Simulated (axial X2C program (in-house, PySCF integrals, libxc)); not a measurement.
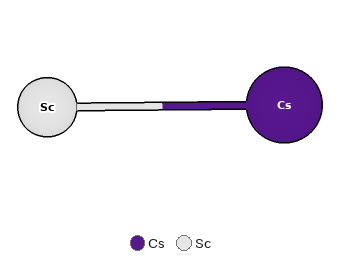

Figure 1. The molecule at the reference distance of 3.406 Å.

Relativistic diatomic calculation, with input and output: CsSc

CsSc, single determinant with Ω = 1. Computed at this level: PBE0, two-component X2C with atomic mean-field Coulomb and Gaunt terms, Cs dyall-cv3z, Sc dyall-cv3z (cores contracted) (axial X2C program (in-house, PySCF integrals, libxc)).

### Input
```
{"zs": [55, 21], "q": 0, "bas": ["dyall-cv3z", "dyall-cv3z"], "levels": ["PBE0", "HF", "B97-3"], "cc": true, "r0": 3.8, "thr": -1.0, "nmax": 90, "npts": 10, "nst": 2, "ntry": 6}
```

The line is the task of a batch: nuclear charges, charge, bases, the levels to run, a first guess of the distance and further settings. This report covers PBE0 with spin-orbit coupling. The log is that of the reference distance 3.406 Å, started from orbitals converged before.

Launched within a batch (the task file carries these settings):
```bash
python <driver script> task.json out
```

### Log
```
two-component X2C + atomic mean field  PBE0
basis functions 273  fitting functions 1399  grid points 5809
iter        total energy     max residual
   1      -8546.476293731     1.23e-05
   2      -8546.476293741     1.15e-05
converged
one-electron -12040.26203503  Coulomb 3552.57208075  exact exchange -57.41076372  xc functional -175.72471634  nuclear repulsion 179.44793852  atomic mean-field constant -5.09879792
```

### The points of the curve

```tsv
R (Å)	E (hartree)	dipole (D; origin at the first atom, positive when the second is positive)	highest filled (eV)	lowest empty (eV)
3.202	−8546.475101	−6.56	−2.99	−1.13
3.304	−8546.476013	−6.74	−2.90	−1.16
3.406	−8546.476294	−6.94	−2.80	−1.18
3.525	−8546.475953	−7.19	−2.70	−1.22
3.644	−8546.475025	−7.45	−2.61	−1.26
```

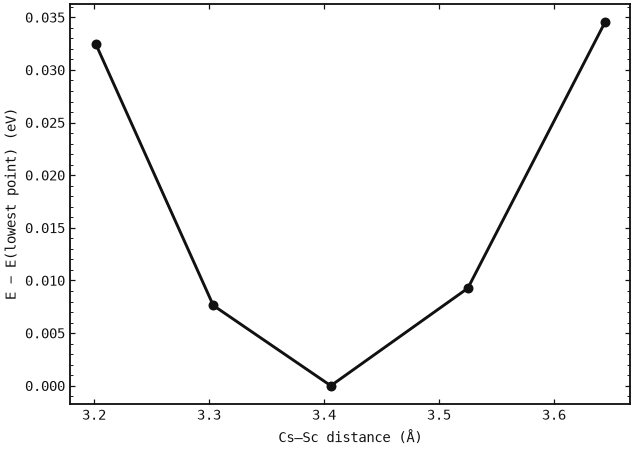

Figure 2. Energy at 5 bond lengths, for one set of occupations held fixed; the line joins the points. A polynomial of degree 3 through 5 points gives rₑ = 3.406 Å, ωₑ = 105.8 cm⁻¹ and Bₑ = 0.04327 cm⁻¹. The minimum lies 0.28 eV below Cs + Sc, each computed as one determinant at the same level.

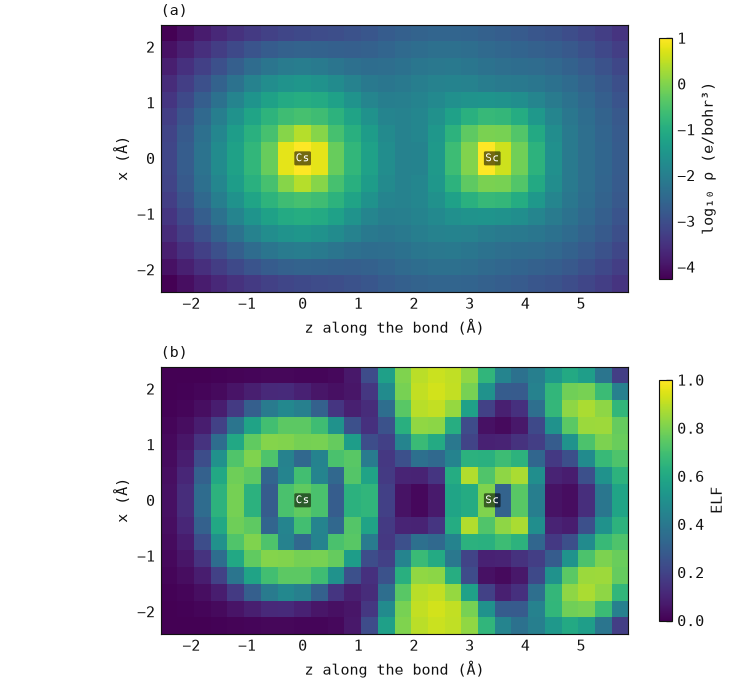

Figure 3. (a) electron density on a logarithmic scale; (b) electron localisation function, in a plane that holds the axis, at 3.41 Å, on points 0.3 Å apart (one half computed, the other mirrored); the structure near the nuclei is finer than these points.

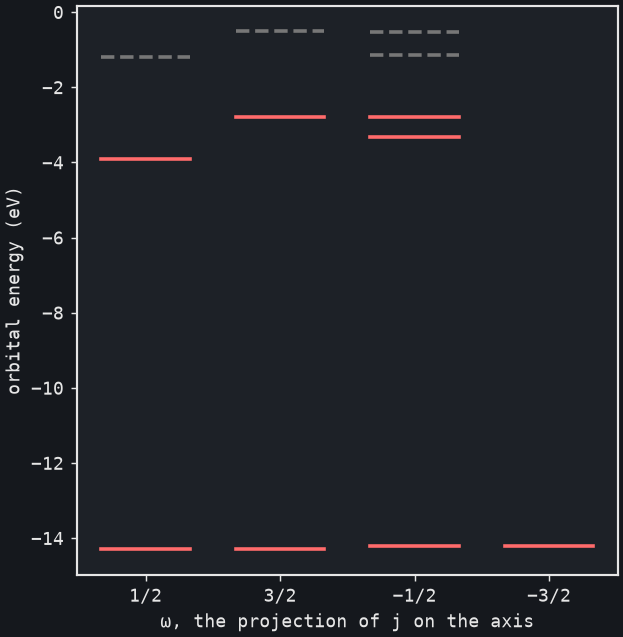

Figure 4. Orbital energies near the frontier at 3.41 Å, filled (solid) and empty (dashed). The highest filled spinor (−1/2; 74 % Sc d, 13 % Cs d) lies at −2.80 eV, the lowest empty one (1/2; 42 % Cs s, 28 % Cs p) at −1.18 eV.

### Results in brief

- outcome: converged
- bond length rₑ: 3.406 Å
- ωₑ: 105.8 cm⁻¹
- energy at the minimum: −8546.47629 hartree
- depth below the fragments: 0.28 eV
- hardware: 1 thread of Arm Neoverse V1, 24 GiB of memory available, shared host
- wall time: 15 s
- peak memory: 0.92 GiB

### Notes

Limits: 5 of the 10 points asked for were kept.
